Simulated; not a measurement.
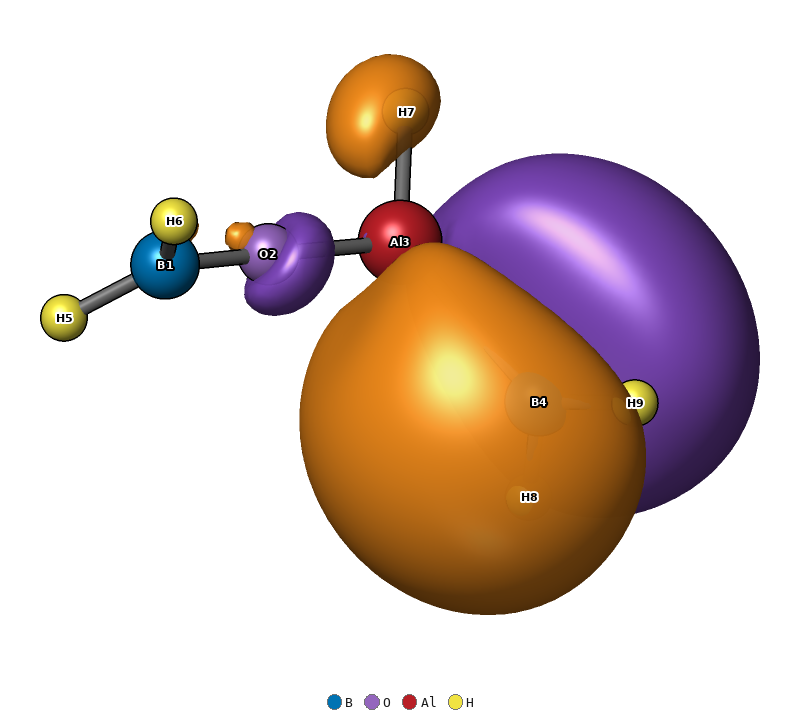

AlB2H5O (SMILES B[O][AlH][BH2]). The LUMO at ±0.06 Å⁻³ᐟ² (orange and purple are the two phases), seen at a tilt.

Geometry: PBE0-D4/def2-TZVP.

These are results of an electronic-structure code, RKS PBE0-D4/def2-TZVPP, not measurements.

```xyz
9

B    -0.5003    1.7414   -1.3087
O     0.1192    0.7220   -0.7175
Al    0.8942   -0.5760    0.0445
B    -0.1923   -1.6034    1.5484
H    -1.1612    1.5451   -2.2972
H    -0.3973    2.8501   -0.8475
H     2.3666   -0.8880   -0.4538
H    -0.8931   -2.5464    1.3093
H    -0.1474   -1.2912    2.7052
```

Question: Describe this orbital and give its energy.

Answer: By Hirshfeld shares it lies mainly on B4 (about 65 %), Al3 (about 20 %), H8 (about 5 %) and H9 (about 5 %). Its energy is −2.61 eV.

The PBE0-D4/def2-TZVPP single point behind this (9 atoms in its input) took 2.1 s (wall time) on 2 threads of Arm Neoverse V2. The host was shared, so the time is rough. The program was a development build.
